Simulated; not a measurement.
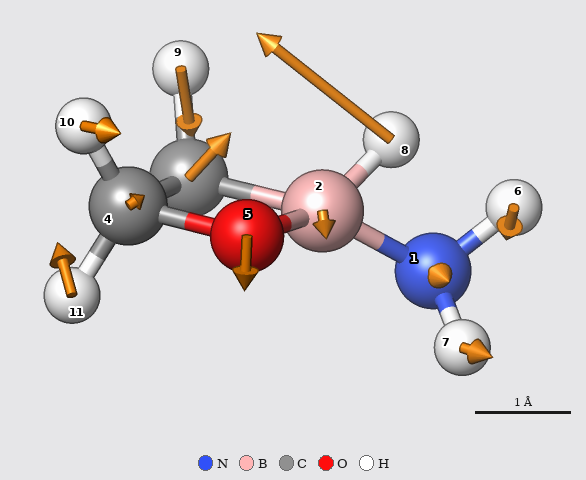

This is a relaxation of C2H6BNO. The starting structure is drawn; orange arrows show the displacements, at their true length. The two geometries are superimposed by the best rigid fit.

Style: ball-and-stick. Shown at a tilt.

The run was meant to prepare an end point of a later path (hydrogen shift) calculation, from a guessed geometry; whether the relaxed structure still is that end point isn't judged here.

Theory: UKS B3LYP/STO-3G.

Input
```yaml
crystal:
  periodic: [false, false, false]
  atoms:
    - { symbol: "N", position_ang: [-1.6439, 1.2133, 0.129] }
    - { symbol: B, position_ang: [-0.3133, 0.6267, 0.1658] }
    - { symbol: C, position_ang: [0.1348, -0.8462, 0.5453] }
    - { symbol: C, position_ang: [1.2598, -0.7145, -0.5046] }
    - { symbol: O, position_ang: [0.8264, 0.571, -0.8288] }
    - { symbol: H, position_ang: [-1.6927, 2.0555, 0.8086] }
    - { symbol: H, position_ang: [-1.7702, 1.691, -0.8246] }
    - { symbol: H, position_ang: [-0.66493, 1.06833, 1.1906] }
    - { symbol: H, position_ang: [0.6067, -0.8761, 1.6225] }
    - { symbol: H, position_ang: [2.2288, -0.77, -0.0877] }
    - { symbol: H, position_ang: [0.9936, -1.4071, -1.3401] }
magnetization:
  spin_polarized: true
basis:
  gaussian: { orbitals: STO-3G }
hamiltonian:
  xc: b3lyp
relax:
  f_tol: 0.02
  max_steps: 50
output:
  orbitals: {}
```

Command:
```bash
dft run input.yaml --threads 1 --pin off --max-ram 2048MiB --backend cpu --events-out ev --progress --plain --runs-dir out
```

Question: Which element moves most?

Answer: Hydrogen: up to 1.85 Å, against 0.70 Å for carbon.

Question: What did the optimiser do to the structure, and how much energy did it gain?

Answer: Over 21 geometry steps the energy falls by 8.018 eV. Largest force component: 5.1 eV/Å at the start, 0.0067 eV/Å at the end. H8 moves most after the best rigid fit: 1.85 Å. Largest moves by element: H 1.85 Å, C 0.70 Å, O 0.63 Å, N 0.42 Å, B 0.32 Å. Near-neighbour distances that change, for instance: N1–H8 1.451 → 3.325 Å, B2–H8 1.170 → 2.326 Å, C3–H8 2.173 → 1.100 Å, C4–O5 1.395 → 1.504 Å. New bonds form: C3–H8 (2.17 → 1.10 Å). Bonds break: B2–H8 (1.17 → 2.33 Å). Among the angles between lasting bonds that change: B2–N1–H7 108.0° → 123.8°, B2–N1–H6 109.8° → 123.4°, C3–B2–O5 84.9° → 96.0°. Cost: 27 s on 1 thread of AMD EPYC 9R45 96-Core Processor (Zen 5), with other jobs on the host, peak memory 0.19 GiB.

Limits of the set-up: STO-3G is a minimal basis, so the numbers are rough.
